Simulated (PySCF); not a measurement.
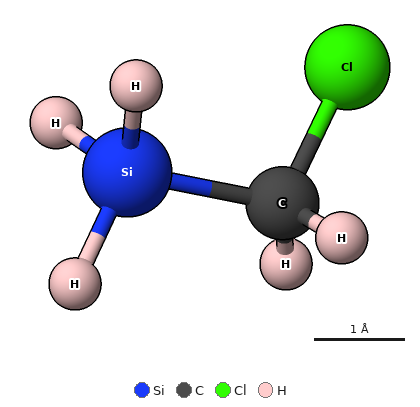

**Figure 1.** The input geometry (ball-and-stick view, seen at a tilt). Bond lengths as drawn: C–Cl 1.78 Å, C–H 1.09 Å, C–Si 1.88 Å and H–Si 1.45 to 1.49 Å.

## CH₅ClSi: geometry relaxation

CH₅ClSi, SMILES [SiH3]CCl, computed with PBE0-D3(BJ)/def2-SVP geometry optimisation, gas phase (PySCF 2.14.0).

The program's output
```
step   0  E = -790.20531516  max force = 0.014348
step   1  E = -790.20732935  max force = 0.002495
step   2  E = -790.20739539  max force = 0.000784
step   3  E = -790.20740001  max force = 0.000287
optimisation converged
```

Trajectory as extended XYZ (Å, eV, eV/Å), 4 frames, from step=0 to step=3
```
8
Properties=species:S:1:pos:R:3:forces:R:3 step=0 energy=-21502.58187
Si   -0.9498   -0.0056   -0.0432    0.5807   0.5820  -0.4241
C     0.9248   -0.1810   -0.0358    0.1396   0.2960  -0.0668
Cl    1.6409    1.2946    0.6560    0.1342   0.4041   0.1887
H    -1.3799    0.2083    1.3280   -0.3197   0.0497   0.6833
H    -1.3074    1.1692   -0.8851   -0.0483   0.0387  -0.0172
H    -1.5195   -1.2084   -0.6201   -0.4501  -0.7378  -0.2790
H     1.3641   -0.2932   -1.0284   -0.0500  -0.1333  -0.3277
H     1.2820   -1.0029    0.5761    0.0137  -0.4995   0.2427
8
Properties=species:S:1:pos:R:3:forces:R:3 step=1 energy=-21502.63668
Si   -0.0238    0.7323    0.3781   -0.1064   0.0041   0.0295
C     1.8630    0.5817    0.3813    0.0880   0.0359   0.0670
Cl    2.5935    2.0745    1.0689   -0.0855  -0.1283  -0.0645
H    -0.5082    0.9216    1.7767    0.0222   0.0085  -0.0117
H    -0.4259    1.8984   -0.4593    0.0100   0.0079  -0.0034
H    -0.6434   -0.5131   -0.1830    0.0878   0.0326   0.0038
H     2.2652    0.4466   -0.6328   -0.0011   0.0181  -0.0211
H     2.2027   -0.2685    0.9917   -0.0150   0.0212   0.0004
8
Properties=species:S:1:pos:R:3:forces:R:3 step=2 energy=-21502.63847
Si   -0.0253    0.7359    0.3799   -0.0390  -0.0033   0.0044
C     1.8606    0.5794    0.3818    0.0403   0.0192   0.0147
Cl    2.5856    2.0686    1.0667   -0.0059  -0.0106  -0.0048
H    -0.5076    0.9241    1.7784    0.0067   0.0062  -0.0033
H    -0.4247    1.9021   -0.4591    0.0049   0.0002   0.0033
H    -0.6257   -0.5130   -0.1852    0.0140  -0.0030  -0.0081
H     2.2616    0.4466   -0.6336   -0.0113  -0.0041  -0.0030
H     2.1987   -0.2702    0.9929   -0.0098  -0.0045  -0.0032
8
Properties=species:S:1:pos:R:3:forces:R:3 step=3 energy=-21502.63860
Si   -0.0262    0.7365    0.3800   -0.0050  -0.0064  -0.0007
C     1.8604    0.5799    0.3829    0.0088   0.0148   0.0064
Cl    2.5860    2.0679    1.0676    0.0024  -0.0043  -0.0005
H    -0.5084    0.9248    1.7782   -0.0009   0.0023  -0.0005
H    -0.4240    1.9030   -0.4590   -0.0004   0.0013   0.0009
H    -0.6202   -0.5139   -0.1880    0.0007  -0.0016  -0.0041
H     2.2592    0.4464   -0.6333   -0.0036  -0.0026  -0.0009
H     2.1963   -0.2711    0.9933   -0.0021  -0.0033  -0.0005
```

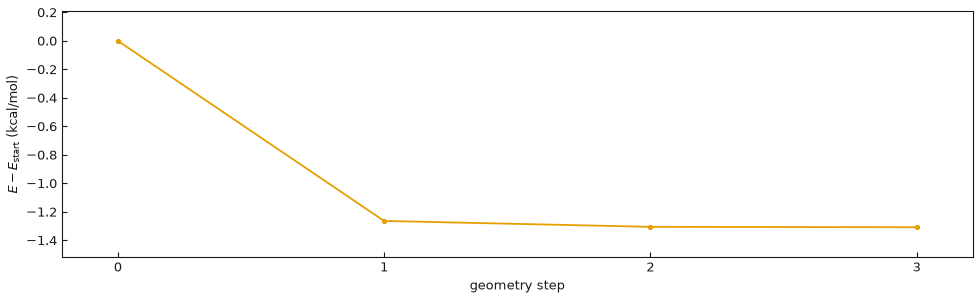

**Figure 2.** Progress of the relaxation, step by step (steps are counted from 0).

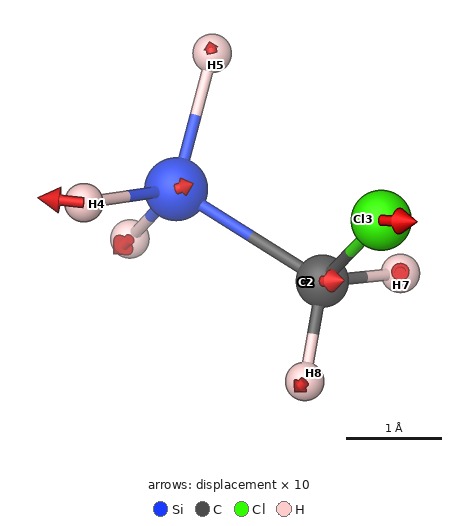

**Figure 3.** The starting structure with the displacements as red arrows, magnified 10 times (ball-and-stick view, seen at a tilt). The two geometries are laid on each other by the best rigid fit. The atom that moves furthest after the best rigid fit is H4 (0.050 Å). By element the largest moves are H 0.050 Å, Cl 0.048 Å, C 0.031 Å, Si 0.021 Å. Among the contacts that change: Si1–H6 1.451 → 1.496 Å, Si1–H4 1.453 → 1.491 Å, C2–Cl3 1.780 → 1.792 Å, Si1–C2 1.883 → 1.893 Å. Among the angles that change: H4–Si1–H6 112.4° → 109.5°, Si1–C2–H7 114.0° → 111.7°. Over 3 geometry steps the energy falls by 1.31 kcal/mol. The largest force component goes from 0.74 to 0.015 eV/Å. (Atoms are counted from 1 in the order of the input.)

The run was set up as follows.

Input
```
{"job": {"xc": "PBE0", "basis": "def2-SVP", "d3": "d3bj", "grid": 1, "shake": 0.01, "kind": "geom"}, "charge": 0, "multiplicity": 1}
Si    -0.949810    -0.005620    -0.043220
C      0.924830    -0.181040    -0.035790
Cl     1.640890     1.294570     0.655970
H     -1.379870     0.208290     1.327960
H     -1.307440     1.169220    -0.885060
H     -1.519540    -1.208420    -0.620090
H      1.364110    -0.293230    -1.028370
H      1.281970    -1.002920     0.576130
```

The first line tells a small driver script what to run in PySCF; the rest is the geometry in Å.

Launch command:
```bash
OMP_NUM_THREADS=1 python <driver script> task.json out
```

Results in brief

| quantity | value |
| --- | --- |
| outcome | converged |
| total energy | −790.207400 hartree |
| dipole moment | 1.60 D |
| point group | Cs |
| hardware | 1 CPU thread, shared host |
| wall time | 9.1 s |
| peak memory | 0.33 GiB |

Hardware used: one thread of Intel Xeon Platinum 8259CL. The machine was shared with other jobs.
